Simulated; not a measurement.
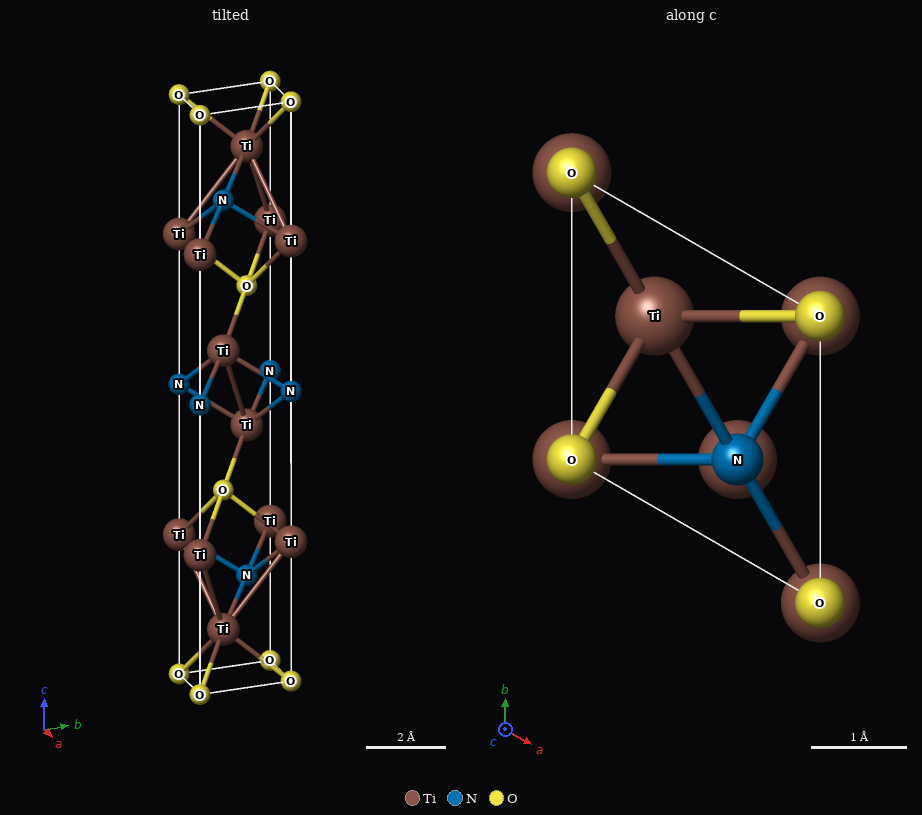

Ball-and-stick drawing of the structure, looking slightly off an axis and along the c axis. The conventional unit cell is drawn as a box.

Ti$_{2}$NO, space group R-3m (No. 166), a = 3.020 Å, b = 3.020 Å, c = 14.936 Å, α = 90.00°, β = 90.00°, γ = 120.00°. Starting structure: a structure type filled with these elements by a generator (whether the compound takes this form wasn't checked). Earlier steps of the study may have refined or changed the cell and positions. The program was used for an electronic-structure calculation on it.

This one geometry was computed with an electronic-structure code (DFT, plane waves, PAW) at three levels of theory: PBE, PBEsol and r2SCAN.

Q: Which level gives the highest pressure at this volume, and what does that say about its equilibrium volume?

A: Highest: PBE (0.0 GPa), which points to the largest equilibrium volume. Lowest, with the smallest volume: PBEsol (-8.5 GPa). Levels within 0.5 GPa of each other can't be told apart.

Q: How does the band gap change with the level of theory?

A: All levels give a metal.

Q: Collect the results in a table.

A:
| level | cutoff (eV) | k-mesh of the run's cell | gap (eV) | pressure (GPa) |
| --- | --- | --- | --- | --- |
| PBE | 420 | 18×18×18 | metal | 0.0 |
| PBEsol | 420 | 18×18×18 | metal | -8.5 |
| r2SCAN | 500 | 18×18×18 | metal | -3.7 |

Gaps are taken on the k-mesh, the band path or extra points of each run.

Wall time of the runs with 4 atoms in the input: PBE single point, 1.8 min; PBEsol single point, 2.1 min; r2SCAN single point, 2.8 min. They ran on one thread of Intel Xeon Platinum 8375C (Ice Lake). Launch command: `dft run input.yaml --threads 1 --pin off --max-ram 2560MiB --backend cpu --events-out ev --progress --plain --runs-dir out`. Each time covers all that its run computed. The hosts were shared, so the times are rough. The program was a development build.
